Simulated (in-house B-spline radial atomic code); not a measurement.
System: the Zr³⁺ ion, configuration [Kr] 4d1 (open shells shared over both j by 2j + 1). Method: Dirac-Hartree-Fock, average of configuration, Fermi nucleus, basis-set limit; computed with an in-house B-spline radial code. One electron is taken from each of the shells shown in turn, and the ion is relaxed; bars are coloured by l. Wanted, and plotted below: the relaxation energy, Koopmans' value −ε less the difference of self-consistent energies.

Among the shells shown the largest bar is that of 1s. 1s: −ε = 18.14 keV, relaxed 18.08 keV, relaxation 54.6 eV; 2s: −ε = 2609 eV, relaxed 2582 eV, relaxation 26.9 eV; 2p1/2: −ε = 2382 eV, relaxed 2352 eV, relaxation 29.6 eV; 2p3/2: −ε = 2295 eV, relaxed 2266 eV, relaxation 29.0 eV; 3s: −ε = 481.9 eV, relaxed 473.6 eV, relaxation 8.32 eV; 3p1/2: −ε = 395.9 eV, relaxed 387.4 eV, relaxation 8.50 eV; 3p3/2: −ε = 381.6 eV, relaxed 373.3 eV, relaxation 8.24 eV; 4s: −ε = 95.1 eV, relaxed 93.8 eV, relaxation 1.27 eV.

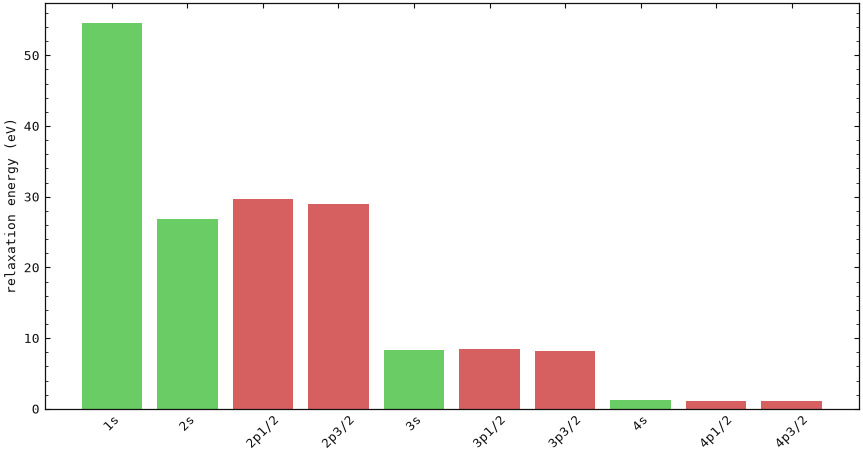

Run times: 11 timed runs behind this needed 0.91 to 1.1 s of wall time each (median 0.92 s), on one thread (processor not recorded).
